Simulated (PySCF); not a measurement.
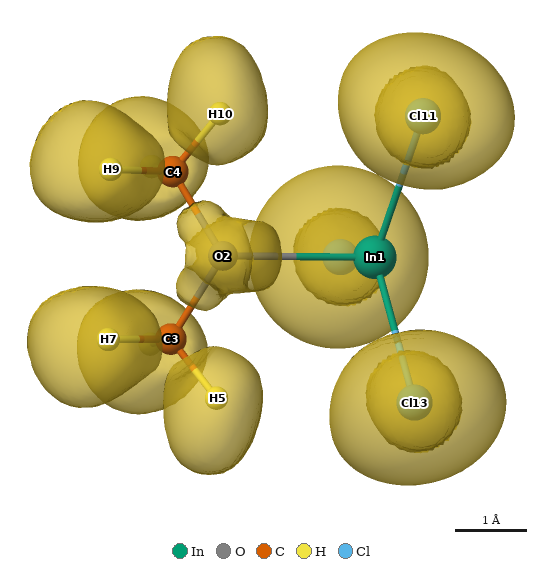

*C2H6Cl3InO. Isosurface of the ELF at 0.75 (yellow), seen across its widest extent. Core shells and regions of very low density are left out.*

Geometry: PBE0-D3(BJ)/def2-SVP; core potentials replace the inner electrons of In.

The calculation used PySCF 2.14.0, wB97X-D/def2-SVPD, SCF density, gas phase, scalar-relativistic core potentials on the heavy atoms.

```yaml
atoms:
  - { symbol: In, position_ang: [0.3940, -0.3251, -1.9215] }
  - { symbol: O, position_ang: [0.1398, -0.2703, 0.3264] }
  - { symbol: C, position_ang: [-1.1678, -0.5173, 0.8252] }
  - { symbol: C, position_ang: [0.8570, 0.7414, 1.0183] }
  - { symbol: H, position_ang: [-1.5827, -1.3463, 0.2376] }
  - { symbol: H, position_ang: [-1.8011, 0.3776, 0.7105] }
  - { symbol: H, position_ang: [-1.1077, -0.8067, 1.8857] }
  - { symbol: H, position_ang: [0.3440, 1.7126, 0.9247] }
  - { symbol: H, position_ang: [0.9535, 0.4638, 2.0793] }
  - { symbol: H, position_ang: [1.8526, 0.7982, 0.5594] }
  - { symbol: Cl, position_ang: [2.7301, -0.2222, -2.0269] }
  - { symbol: Cl, position_ang: [-0.8044, 1.6545, -2.2892] }
  - { symbol: Cl, position_ang: [-0.7767, -2.3124, -2.3072] }
```

### Where are the electrons localised?

At this value the surface marks out six regions around hydrogen nuclei, one region on O in which the atom's valence shell and bonds are merged and three regions wrapped around Cl (the valence shell of each). Profiles from the grid: C–O (1.42 Å): the ELF peaks at about 0.90 between the atoms, as expected for a shared but strongly polarised pair. In–O (2.26 Å): the ELF peaks at about 0.90 in the valence shell of O, 0.6 Å from its nucleus, and drops to about 0.10 between the two atoms.

Timing: the TDDFT wB97X-D/def2-SVPD run behind this (13 atoms in its input) took 6.5 min of wall time on one thread of Arm Neoverse V2, with a peak memory of 1.3 GiB. The host was shared with other jobs, which can slow a run.
